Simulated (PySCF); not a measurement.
CH3CeN2 (charge +2), run with PySCF.

```
mol = gto.M(atom='''
Ce    -0.00000     0.00000    -0.31063
N      1.12997    -0.00000     1.66782
N     -1.12997     0.00000     1.66782
C      0.00000     0.00000     2.38747
H     -0.00000     0.00000     3.49219
H      2.01806    -0.00000     2.17783
H     -2.01806     0.00000     2.17783''',
    basis={'Ce': 'lcecp-1-SVP', 'N': 'def2-SVP', 'C': 'def2-SVP', 'H': 'def2-SVP'},
    ecp={'Ce': 'lcecp-1-SVP'},
    charge=2, spin=0)
mf = dft.RKS(mol, xc='R2SCAN')
mf.grids.atom_grid = (50, 194)  # f atoms: at least (60, 302), unpruned
mf = mf.density_fit()  # Ce AutoAux, N def2-universal-JKFIT, C def2-universal-JKFIT, H def2-universal-JKFIT
mf.conv_tol = 1e-08; mf.max_cycle = 5
mf.kernel(dm0)
```

Command:
```bash
OMP_NUM_THREADS=2 python run.py
```

Question: How does the iteration go?

Answer: It did not converge: it stopped after 5 cycles. The orbital gradient is still falling at the last step (down to 0.12).

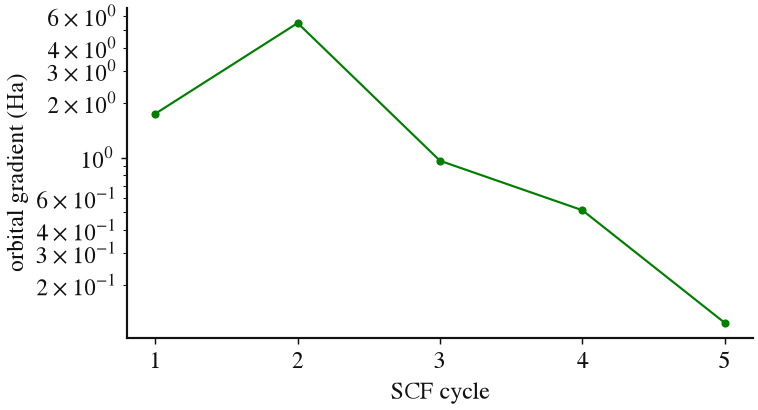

SCF cycles of a calculation: orbital gradient.

Timing: the PySCF run behind this (7 atoms in its input) lasted 1.2 s of wall time on 2 threads of AMD EPYC 9B45 (Zen 5). The host was shared, so the time is rough.
